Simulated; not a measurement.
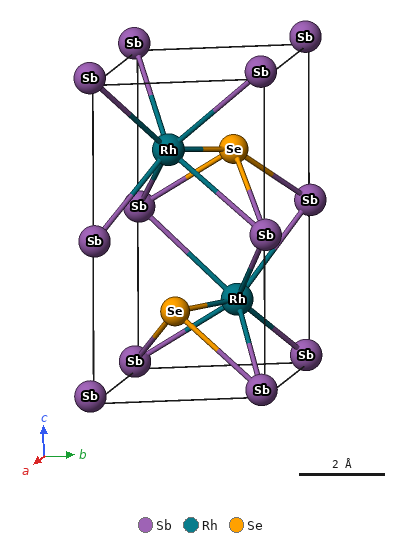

**Figure 1.** The starting structure (ball-and-stick view of the cell of the calculation, seen slightly off an axis).

## Geometry relaxation, with input and output: SbRhSe (part 1 of 3)

The run: geometry relaxation of SbRhSe (P1, 6 atoms in the cell). Method and program: DFT, PBEsol, plane waves, PAW, no spin polarisation.

The structure was built on a prototype by a generator; it need not be a known phase.

**Input file**
```yaml
crystal:
  lattice:
    - [4.138171042, 0.0344115807, 0.0184662274]
    - [-2.0392842234, 3.6333210438, -0.0370618011]
    - [0.0334910147, -0.058279017, 7.6934842444]
  atoms:
    - { symbol: Sb, position: [0.0459900646, -0.0065694559, 0.0282176783] }
    - { symbol: Sb, position: [0.0478770127, 0.0200594426, 0.5150534735] }
    - { symbol: Rh, position: [0.3725005438, 0.6759589485, 0.2456123576] }
    - { symbol: Rh, position: [0.6239747905, 0.3421708636, 0.7500278604] }
    - { symbol: Se, position: [0.3635351552, 0.6548604911, 0.7172368247] }
    - { symbol: Se, position: [0.6886943378, 0.396159722, 0.2478610842] }
kpoints:
  mp_grid: { grid: [6, 6, 2] }
hamiltonian:
  xc: pbesol
scf:
  occupations: { method: fermi_dirac, width: 0.05 }
relax:
  f_tol: 0.01
  cell: {}
  max_steps: 120
output:
  write_density: true
  write_potential: true
  elf: true
  volumetric_format: npy
```

Launched with:
```bash
dft run input.yaml --threads 2 --pin off --max-ram 2211MiB --backend cpu --events-out ev --progress --plain --runs-dir out
```

**Log**
```
Engine: dft, x86_64-unknown-linux-gnu
Pseudopotentials: kind: paw
Pseudopotential: Sb, paw, valence charge 15, recommended cutoff 420 eV (normal), Sb.paw
Pseudopotential: Rh, paw, valence charge 17, recommended cutoff 420 eV (normal), Rh.paw
Pseudopotential: Se, paw, valence charge 16, recommended cutoff 420 eV (normal), Se.paw
Functional definition: PBEsol
  exchange = pbesol_x
  correlation = pbesol_c
Crystal: 6 atoms, lattice volume = 116.205 Å³
Basis set: ecut = 420 eV, 2261 PW (Γ), exchange–correlation on 60×60×108 points (8 copies of the dense FFT grid, shifted against one another)
Bands: 58, of which v1, the nominal top of the filled ones, is band 48 counted from 1 (47 counted from 0)
Symmetry: 1 space group operations
Space group: P1 (ITA 1), of the structure as read, at distance tolerance 4.9e-5 Å
k-points: 40 of 72 (time reversal used)
Non-local potential: Sb, projectors of the file, l = 0: 2, l = 1: 2, l = 2: 2, l = 3: 2
Non-local potential: Rh, projectors of the file, l = 0: 3, l = 1: 2, l = 2: 2, l = 3: 1
Non-local potential: Se, projectors of the file, l = 0: 2, l = 1: 2, l = 2: 3, l = 3: 1
PAW form: soft (Blöchl's): semilocal exchange-correlation on the pseudo side does not see the compensation charge
PAW frozen core: Sb, regenerated for the run's functional, and the local potential with it (the file was generated under x = pbe(κ = 0.804, μ = 0.2195149727645171), c = pbe(β = 0.06672455060314922))
PAW frozen core: Rh, regenerated for the run's functional, and the local potential with it (the file was generated under x = pbe(κ = 0.804, μ = 0.2195149727645171), c = pbe(β = 0.06672455060314922))
PAW frozen core: Se, regenerated for the run's functional, and the local potential with it (the file was generated under x = pbe(κ = 0.804, μ = 0.2195149727645171), c = pbe(β = 0.06672455060314922))
PAW one-centre angular grid: Sb, 590 points (default); XC on 64 Gauss nodes
PAW one-centre angular grid: Rh, 590 points (default); XC on 64 Gauss nodes
PAW one-centre angular grid: Se, 590 points (default); XC on 64 Gauss nodes
Initial density: superposition of atomic densities (neutral atoms: chi_scale 0, normalization atom), corrected by the library's trained network
Initial wavefunctions: pseudopotential atomic-orbital guess
Functional: x = pbesol(κ = 0.804, μ = 0.12345679012345678), c = pbesol(β = 0.046)
SCF iter   1: F=—  HF=-36340.485301 eV  |F-HF|=—  |Δ(HF+E_count)|=         —  Δρ=8.41e-3  dr2=5.21e-2  ethr=1.77e-3  ⟨swp⟩=6.7  Hψ=8658  notcnv=0  defer=16
preconditioner: auto → Kerker (q_TF=auto, 2.643 Å⁻¹)  [metal: Δε(μ)=0.039 eV  Ē_g=8.582 eV  σ=0.050 eV  W_gap=0.19  n_scr=36 (ndim 8)  ℏωp=21.8 eV  f_vac=0.000  D(μ)=2.43/eV (n_scr^D=20)]
SCF iter   2: F=—  HF=-36340.475057 eV  |F-HF|=—  |Δ(HF+E_count)|=   1.02e-2  Δρ=4.15e-3  dr2=1.40e-2  ethr=5.42e-5  ⟨swp⟩=2.0  Hψ=3622  notcnv=0  defer=83
SCF iter   3: F=—  HF=-36340.471797 eV  |F-HF|=—  |Δ(HF+E_count)|=   3.26e-3  Δρ=8.52e-4  dr2=1.25e-3  ethr=1.46e-5  ⟨swp⟩=2.4  Hψ=3161  notcnv=0  defer=83
SCF iter   4: F=—  HF=-36340.471605 eV  |F-HF|=—  |Δ(HF+E_count)|=   1.91e-4  Δρ=2.47e-4  dr2=1.45e-4  ethr=1.30e-6  ⟨swp⟩=2.0  Hψ=3826  notcnv=0  defer=83
SCF iter   5: F=—  HF=-36340.471533 eV  |F-HF|=—  |Δ(HF+E_count)|=   7.20e-5  Δρ=1.15e-4  dr2=2.06e-5  ethr=1.51e-7  ⟨swp⟩=2.0  Hψ=4047  notcnv=0  defer=83
SCF iter   6: F=—  HF=-36340.471525 eV  |F-HF|=—  |Δ(HF+E_count)|=   8.62e-6  Δρ=4.07e-5  dr2=2.36e-6  ethr=2.15e-8  ⟨swp⟩=2.0  Hψ=3874  notcnv=0  defer=83
SCF iter   7: F=—  HF=-36340.471525 eV  |F-HF|=—  |Δ(HF+E_count)|=   1.43e-7  Δρ=1.58e-5  dr2=2.74e-7  ethr=2.46e-9  ⟨swp⟩=2.6  Hψ=3586  notcnv=0  defer=83
SCF iter   8: F=-36340.471525 eV  HF=-36340.471525 eV  |F-HF|=2.24e-8  |Δ(HF+E_count)|=   1.69e-8  Δρ=4.62e-6  dr2=4.03e-8  ethr=1.04e-10  ⟨swp⟩=7.9  Hψ=13525  notcnv=0
SCF 1 converged in 8 iterations: F = -36340.471525 eV  dr2 = 4.03e-8
  greatest PAW one-centre occupation: 1.000 electrons in one spin orbital (limit 2), on the Se atom at site 4 (counted from 0), in its partial waves of l = 2
relax step   1: F+E_penalty+E_count = -36340.47152468 eV  Δ(F+E_penalty+E_count) = +0.000e0 eV  max|allowed force component| = 4.937e0 eV/Å  Δτ_max = 0.0000 Å  P = +11.863 GPa  Ω = 116.205 Å³  (8 SCF iters, dr2 threshold 1.00e-7 eV, accepted)
Crystal: 6 atoms, lattice volume = 122.091 Å³
Basis set: ecut = 420 eV, 2363 PW (Γ), exchange–correlation on 60×60×108 points (8 copies of the dense FFT grid, shifted against one another)
Initial density: handed on by an earlier stage of this run
Initial wavefunctions: those handed on with the density
iter 1 solved again at ethr=1.41e-4 eV; its pass at ethr=3.10e-3 eV (dr2=1.35e-1 eV) is discarded
SCF iter   1: F=—  HF=-36342.027606 eV  |F-HF|=—  |Δ(HF+E_count)|=         —  Δρ=1.38e-2  dr2=1.36e-1  ethr=1.41e-4  ⟨swp⟩=1.9  Hψ=10682  notcnv=0
preconditioner: auto → Kerker (q_TF=auto, 2.621 Å⁻¹)  [metal: Δε(μ)=0.037 eV  Ē_g=8.127 eV  σ=0.050 eV  W_gap=0.18  n_scr=36 (ndim 8)  ℏωp=21.3 eV  f_vac=0.000  D(μ)=2.25/eV (n_scr^D=10)]
SCF iter   2: F=—  HF=-36342.003015 eV  |F-HF|=—  |Δ(HF+E_count)|=   2.46e-2  Δρ=7.14e-3  dr2=4.62e-2  ethr=1.41e-4  ⟨swp⟩=2.0  Hψ=2679  notcnv=0
SCF iter   3: F=—  HF=-36341.992467 eV  |F-HF|=—  |Δ(HF+E_count)|=   1.05e-2  Δρ=1.45e-3  dr2=1.96e-3  ethr=4.81e-5  ⟨swp⟩=2.0  Hψ=4261  notcnv=0
SCF iter   4: F=—  HF=-36341.992225 eV  |F-HF|=—  |Δ(HF+E_count)|=   2.42e-4  Δρ=4.00e-4  dr2=3.39e-4  ethr=2.05e-6  ⟨swp⟩=2.0  Hψ=4142  notcnv=0
SCF iter   5: F=—  HF=-36341.991987 eV  |F-HF|=—  |Δ(HF+E_count)|=   2.39e-4  Δρ=2.60e-4  dr2=7.17e-5  ethr=3.54e-7  ⟨swp⟩=2.0  Hψ=4164  notcnv=0
SCF iter   6: F=—  HF=-36341.991981 eV  |F-HF|=—  |Δ(HF+E_count)|=   5.44e-6  Δρ=6.57e-5  dr2=8.34e-6  ethr=7.47e-8  ⟨swp⟩=2.5  Hψ=3622  notcnv=0
SCF iter   7: F=—  HF=-36341.991980 eV  |F-HF|=—  |Δ(HF+E_count)|=   6.66e-7  Δρ=4.11e-5  dr2=1.42e-6  ethr=8.69e-9  ⟨swp⟩=2.1  Hψ=3624  notcnv=0
SCF iter   8: F=-36341.991980 eV  HF=-36341.991980 eV  |F-HF|=6.65e-8  |Δ(HF+E_count)|=   2.35e-7  Δρ=1.08e-5  dr2=1.10e-7  ethr=6.25e-10  ⟨swp⟩=9.0  Hψ=18434  notcnv=0
SCF 2 converged in 8 iterations: F = -36341.991980 eV  dr2 = 1.10e-7
  Residual-converged pass: ⟨swp⟩=1.0  Hψ=2480  notcnv=0  max |occ|·‖R‖ = 7.1e-9 eV (tolerance 1.0e-8 eV)  dr2=1.10e-7  dr2_onsite=5.33e-8  max |Δocc| = 3.5e-11
relax step   2: F+E_penalty+E_count = -36341.99198014 eV  Δ(F+E_penalty+E_count) = -1.520e0 eV  max|allowed force component| = 1.087e0 eV/Å  Δτ_max = 0.1979 Å  P = -1.957 GPa  Ω = 122.091 Å³  energy of the carried Pulay correction = -2.079e-3 eV  (8 SCF iters, dr2 threshold 6.00e-7 eV, accepted)
[... from here on the SCF iterations and repeated set-up lines of each step are left out, up to the last step ...]
SCF 3 converged in 8 iterations: F = -36342.393887 eV  dr2 = 5.74e-8
relax step   3: F+E_penalty+E_count = -36342.39388746 eV  Δ(F+E_penalty+E_count) = -4.019e-1 eV  max|allowed force component| = 4.596e-1 eV/Å  Δτ_max = 0.2000 Å  P = +1.048 GPa  Ω = 118.954 Å³  energy of the carried Pulay correction = -9.839e-4 eV  (8 SCF iters, dr2 threshold 6.00e-7 eV, accepted)
SCF 4 converged in 9 iterations: F = -36342.703182 eV  dr2 = 1.45e-7
relax step   4: F+E_penalty+E_count = -36342.70318204 eV  Δ(F+E_penalty+E_count) = -3.093e-1 eV  max|allowed force component| = 3.604e-1 eV/Å  Δτ_max = 0.2000 Å  P = +0.859 GPa  Ω = 120.490 Å³  energy of the carried Pulay correction = -1.523e-3 eV  (9 SCF iters, dr2 threshold 6.00e-7 eV, accepted)
SCF 5 converged in 7 iterations: F = -36342.856484 eV  dr2 = 1.93e-7
relax step   5: F+E_penalty+E_count = -36342.85648389 eV  Δ(F+E_penalty+E_count) = -1.533e-1 eV  max|allowed force component| = 4.557e-1 eV/Å  Δτ_max = 0.1949 Å  P = +1.371 GPa  Ω = 123.278 Å³  energy of the carried Pulay correction = -2.485e-3 eV  (7 SCF iters, dr2 threshold 6.00e-7 eV, accepted)
SCF 6 converged in 6 iterations: F = -36342.915614 eV  dr2 = 4.59e-7
relax step   6: F+E_penalty+E_count = -36342.91561423 eV  Δ(F+E_penalty+E_count) = -5.913e-2 eV  max|allowed force component| = 3.147e-1 eV/Å  Δτ_max = 0.0863 Å  P = +0.477 GPa  Ω = 123.920 Å³  energy of the carried Pulay correction = -2.704e-3 eV  (6 SCF iters, dr2 threshold 6.00e-7 eV, accepted)
SCF 7 converged in 7 iterations: F = -36342.987707 eV  dr2 = 1.40e-7
relax step   7: F+E_penalty+E_count = -36342.98770687 eV  Δ(F+E_penalty+E_count) = -7.209e-2 eV  max|allowed force component| = 3.075e-1 eV/Å  Δτ_max = 0.1950 Å  P = -0.472 GPa  Ω = 125.428 Å³  energy of the carried Pulay correction = -3.212e-3 eV  (7 SCF iters, dr2 threshold 6.00e-7 eV, accepted)
SCF 8 converged in 7 iterations: F = -36343.096079 eV  dr2 = 4.32e-8
relax step   8: F+E_penalty+E_count = -36343.09607921 eV  Δ(F+E_penalty+E_count) = -1.084e-1 eV  max|allowed force component| = 3.398e-1 eV/Å  Δτ_max = 0.1949 Å  P = -0.313 GPa  Ω = 125.015 Å³  energy of the carried Pulay correction = -3.073e-3 eV  (7 SCF iters, dr2 threshold 6.00e-7 eV, accepted)
SCF 9 converged in 7 iterations: F = -36343.280633 eV  dr2 = 9.47e-8
relax step   9: F+E_penalty+E_count = -36343.28063328 eV  Δ(F+E_penalty+E_count) = -1.846e-1 eV  max|allowed force component| = 5.183e-1 eV/Å  Δτ_max = 0.1953 Å  P = -0.168 GPa  Ω = 123.083 Å³  energy of the carried Pulay correction = -2.418e-3 eV  (7 SCF iters, dr2 threshold 6.00e-7 eV, accepted)
SCF 10 converged in 8 iterations: F = -36343.464267 eV  dr2 = 2.97e-8
relax step  10: F+E_penalty+E_count = -36343.46426659 eV  Δ(F+E_penalty+E_count) = -1.836e-1 eV  max|allowed force component| = 4.868e-1 eV/Å  Δτ_max = 0.1935 Å  P = +0.591 GPa  Ω = 120.931 Å³  energy of the carried Pulay correction = -1.677e-3 eV  (8 SCF iters, dr2 threshold 6.00e-7 eV, accepted)
SCF 11 converged in 7 iterations: F = -36343.431466 eV  dr2 = 1.59e-7
relax step  11: F+E_penalty+E_count = -36343.43146598 eV  Δ(F+E_penalty+E_count) = +3.280e-2 eV  max|allowed force component| = 4.169e-1 eV/Å  Δτ_max = 0.1541 Å  P = -2.541 GPa  Ω = 124.941 Å³  energy of the carried Pulay correction = -3.048e-3 eV  (7 SCF iters, dr2 threshold 6.00e-7 eV, rejected (line search))
SCF 12 converged in 11 iterations: F = -36343.522249 eV  dr2 = 9.15e-12
relax step  12: F+E_penalty+E_count = -36343.52224900 eV  Δ(F+E_penalty+E_count) = -5.798e-2 eV  max|allowed force component| = 2.040e-1 eV/Å  Δτ_max = 0.0955 Å  P = +0.729 GPa  Ω = 120.700 Å³  energy of the carried Pulay correction = -1.597e-3 eV  (11 SCF iters, accepted)
SCF 13 converged in 6 iterations: F = -36343.529527 eV  dr2 = 5.21e-7
relax step  13: F+E_penalty+E_count = -36343.52952654 eV  Δ(F+E_penalty+E_count) = -7.278e-3 eV  max|allowed force component| = 1.499e-1 eV/Å  Δτ_max = 0.0455 Å  P = +0.382 GPa  Ω = 120.324 Å³  energy of the carried Pulay correction = -1.465e-3 eV  (6 SCF iters, dr2 threshold 6.00e-7 eV, accepted)
SCF 14 converged in 6 iterations: F = -36343.436183 eV  dr2 = 4.68e-7
relax step  14: F+E_penalty+E_count = -36343.43618284 eV  Δ(F+E_penalty+E_count) = +9.334e-2 eV  max|allowed force component| = 8.376e-1 eV/Å  Δτ_max = 0.1113 Å  P = -1.819 GPa  Ω = 123.518 Å³  energy of the carried Pulay correction = -2.567e-3 eV  (6 SCF iters, dr2 threshold 6.00e-7 eV, rejected (line search))
SCF 15 converged in 11 iterations: F = -36343.539094 eV  dr2 = 4.45e-11
relax step  15: F+E_penalty+E_count = -36343.53909447 eV  Δ(F+E_penalty+E_count) = -9.568e-3 eV  max|allowed force component| = 8.262e-2 eV/Å  Δτ_max = 0.0732 Å  P = +0.203 GPa  Ω = 119.773 Å³  energy of the carried Pulay correction = -1.272e-3 eV  (11 SCF iters, accepted)
SCF 16 converged in 7 iterations: F = -36343.542815 eV  dr2 = 2.40e-7
relax step  16: F+E_penalty+E_count = -36343.54281474 eV  Δ(F+E_penalty+E_count) = -3.720e-3 eV  max|allowed force component| = 8.714e-2 eV/Å  Δτ_max = 0.0731 Å  P = -0.181 GPa  Ω = 119.496 Å³  energy of the carried Pulay correction = -1.175e-3 eV  (7 SCF iters, dr2 threshold 5.02e-7 eV, accepted)
SCF 17 converged in 6 iterations: F = -36343.545192 eV  dr2 = 1.72e-7
relax step  17: F+E_penalty+E_count = -36343.54519196 eV  Δ(F+E_penalty+E_count) = -2.377e-3 eV  max|allowed force component| = 2.328e-2 eV/Å  Δτ_max = 0.0265 Å  P = +0.078 GPa  Ω = 119.352 Å³  energy of the carried Pulay correction = -1.124e-3 eV  (6 SCF iters, dr2 threshold 4.75e-7 eV, accepted)
SCF 18 converged in 6 iterations: F = -36343.545399 eV  dr2 = 6.19e-9
relax step  18: F+E_penalty+E_count = -36343.54539876 eV  Δ(F+E_penalty+E_count) = -2.068e-4 eV  max|allowed force component| = 1.109e-2 eV/Å  Δτ_max = 0.0047 Å  P = +0.013 GPa  Ω = 119.423 Å³  energy of the carried Pulay correction = -1.149e-3 eV  (6 SCF iters, dr2 threshold 4.55e-8 eV, accepted)
SCF 19 converged in 6 iterations: F = -36343.545411 eV  dr2 = 3.05e-9
relax step  19: F+E_penalty+E_count = -36343.54541148 eV  Δ(F+E_penalty+E_count) = -1.271e-5 eV  max|allowed force component| = 6.062e-3 eV/Å  Δτ_max = 0.0024 Å  P = -0.007 GPa  Ω = 119.443 Å³  energy of the carried Pulay correction = -1.156e-3 eV  (6 SCF iters, dr2 threshold 7.69e-9 eV, accepted)
SCF 20 converged in 9 iterations: F = -36343.570362 eV  dr2 = 2.48e-12
relax step  20: F+E_penalty+E_count = -36343.57036222 eV  Δ(F+E_penalty+E_count) = -2.495e-2 eV  max|allowed force component| = 9.029e-3 eV/Å  Δτ_max = 0.0000 Å  P = +0.376 GPa  Ω = 119.443 Å³  stress off target by 1.05e0 GPa  SCF on the basis re-selected at this cell (its energy is not comparable with the rows above)  (9 SCF iters)
SCF 21 converged in 6 iterations: F = -36343.574229 eV  dr2 = 5.19e-8
relax step  21: F+E_penalty+E_count = -36343.57422907 eV  Δ(F+E_penalty+E_count) = -3.867e-3 eV  max|allowed force component| = 3.567e-2 eV/Å  Δτ_max = 0.0116 Å  P = -0.120 GPa  Ω = 120.047 Å³  energy of the carried Pulay correction = -2.000e-4 eV  (6 SCF iters, dr2 threshold 6.00e-7 eV, accepted)
SCF 22 converged in 6 iterations: F = -36343.575746 eV  dr2 = 1.21e-7
relax step  22: F+E_penalty+E_count = -36343.57574636 eV  Δ(F+E_penalty+E_count) = -1.517e-3 eV  max|allowed force component| = 2.146e-2 eV/Å  Δτ_max = 0.0225 Å  P = +0.081 GPa  Ω = 119.910 Å³  energy of the carried Pulay correction = -1.488e-4 eV  (6 SCF iters, dr2 threshold 3.65e-7 eV, accepted)
SCF 23 converged in 6 iterations: F = -36343.575555 eV  dr2 = 6.12e-9
relax step  23: F+E_penalty+E_count = -36343.57555533 eV  Δ(F+E_penalty+E_count) = +1.910e-4 eV  max|allowed force component| = 3.395e-2 eV/Å  Δτ_max = 0.0122 Å  P = +0.019 GPa  Ω = 119.949 Å³  energy of the carried Pulay correction = -1.643e-4 eV  (6 SCF iters, dr2 threshold 5.99e-8 eV, rejected (line search))
SCF 24 converged in 8 iterations: F = -36343.575924 eV  dr2 = 4.91e-11
relax step  24: F+E_penalty+E_count = -36343.57592361 eV  Δ(F+E_penalty+E_count) = -1.773e-4 eV  max|allowed force component| = 1.586e-3 eV/Å  Δτ_max = 0.0059 Å  P = -0.001 GPa  Ω = 119.965 Å³  energy of the carried Pulay correction = -1.688e-4 eV  (8 SCF iters, accepted)
Basis set: ecut = 420 eV, 2327 PW (Γ), exchange–correlation on 60×60×120 points (8 copies of the dense FFT grid, shifted against one another)
iter 1 solved again at ethr=5.02e-8 eV; its pass at ethr=3.10e-3 eV (dr2=4.82e-5 eV) is discarded
SCF iter   1: F=—  HF=-36343.575852 eV  |F-HF|=—  |Δ(HF+E_count)|=         —  Δρ=2.92e-4  dr2=2.21e-6  ethr=5.02e-8  ⟨swp⟩=3.9  Hψ=15332  notcnv=0
SCF iter   2: F=—  HF=-36343.576093 eV  |F-HF|=—  |Δ(HF+E_count)|=   2.41e-4  Δρ=6.66e-6  dr2=3.67e-8  ethr=2.30e-9  ⟨swp⟩=2.0  Hψ=2910  notcnv=0
SCF iter   3: F=—  HF=-36343.576093 eV  |F-HF|=—  |Δ(HF+E_count)|=   3.17e-9  Δρ=6.37e-6  dr2=6.60e-8  ethr=3.83e-11  ⟨swp⟩=2.0  Hψ=4242  notcnv=0
SCF iter   4: F=—  HF=-36343.576093 eV  |F-HF|=—  |Δ(HF+E_count)|=   8.22e-9  Δρ=3.02e-6  dr2=1.51e-8  ethr=3.83e-11  ⟨swp⟩=2.0  Hψ=3763  notcnv=0
SCF iter   5: F=—  HF=-36343.576093 eV  |F-HF|=—  |Δ(HF+E_count)|=   2.06e-9  Δρ=4.86e-7  dr2=4.03e-10  ethr=1.57e-11  ⟨swp⟩=2.0  Hψ=2534  notcnv=0
SCF iter   6: F=-36343.576093 eV  HF=-36343.576093 eV  |F-HF|=1.46e-11  |Δ(HF+E_count)|=  5.09e-11  Δρ=7.54e-8  dr2=1.14e-11  ethr=1.00e-12  ⟨swp⟩=6.0  Hψ=10667  notcnv=0
SCF 25 converged in 6 iterations: F = -36343.576093 eV  dr2 = 1.14e-11
relax step  25: F+E_penalty+E_count = -36343.57609328 eV  Δ(F+E_penalty+E_count) = -1.697e-4 eV  max|allowed force component| = 1.591e-3 eV/Å  Δτ_max = 0.0000 Å  P = -0.003 GPa  Ω = 119.965 Å³  stress off target by 2.00e-2 GPa  SCF on the basis re-selected at this cell (its energy is not comparable with the rows above)  (6 SCF iters)
```

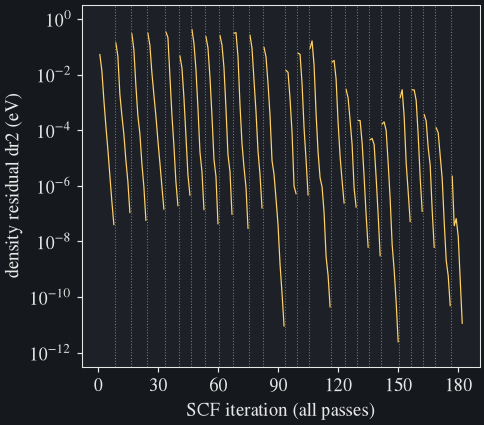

**Figure 2.** Convergence of the self-consistent field: density residual dr2 against the SCF iteration. The dotted lines part the SCF passes of the relaxation: geometry steps, rejected trials and re-solves on a re-selected basis. The 25 passes take 6 to 11 iterations each, 182 in all.

The PBEsol relaxation behind this (6 atoms in its input) needed 1.8 min (wall time) on 2 threads of AMD EPYC 9R45 (Zen 5), with a peak memory of 0.62 GiB. The host was shared with other jobs. The program was a development build.
